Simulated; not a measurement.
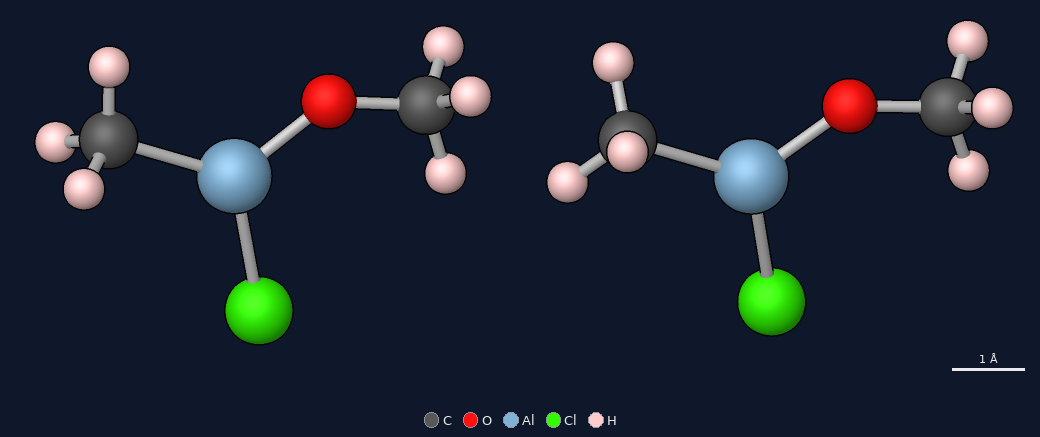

Two geometries of C$_{2}$H$_{6}$AlClO, drawn at one scale. One is the start of a relaxation, the other its converged end. The picture is a ball-and-stick view, seen at a tilt.

Level of theory: RKS PBE0-D4/def2-TZVP. Settings: force threshold 0.005 eV/Å; at most 150 steps.

Question: Which geometry has the lower energy?

Answer: The left one is the relaxed one. The start comes from PBE-D4/def2-SVP. An H atom moves most after the best rigid fit: 0.69 Å. Largest moves by element: H 0.69 Å, Cl 0.42 Å, Al 0.11 Å, C 0.08 Å, O 0.08 Å. Among the contacts that change: Al–O 1.707 → 1.678 Å, Al–Cl 2.126 → 2.105 Å, C–H 1.115 → 1.096 Å, Al–C 1.942 → 1.930 Å. Among other motions, groups turn about Al–C by about 45°. Over 28 accepted moves (33 points after the start) the energy falls by 5.40 kJ/mol. Largest force component: 0.55 eV/Å at the start, 0.00084 eV/Å at the end. The line search rejected the trial steps at points 21, 26, 28, 29, 32 of the run, counted from 0. The forces were under the threshold at step 22 (counted from 0), but the run went on from there.

Time and hardware: the PBE0-D4/def2-TZVP relaxation behind this (11 atoms in its input) needed 3 min of wall time on 4 threads of Arm Neoverse N1. Launch command: `dft run in.yaml --threads 4 --pin off --events-out ev --progress --plain --max-ram 10444MiB`. The host was shared, so the time is rough. The program was a development build.
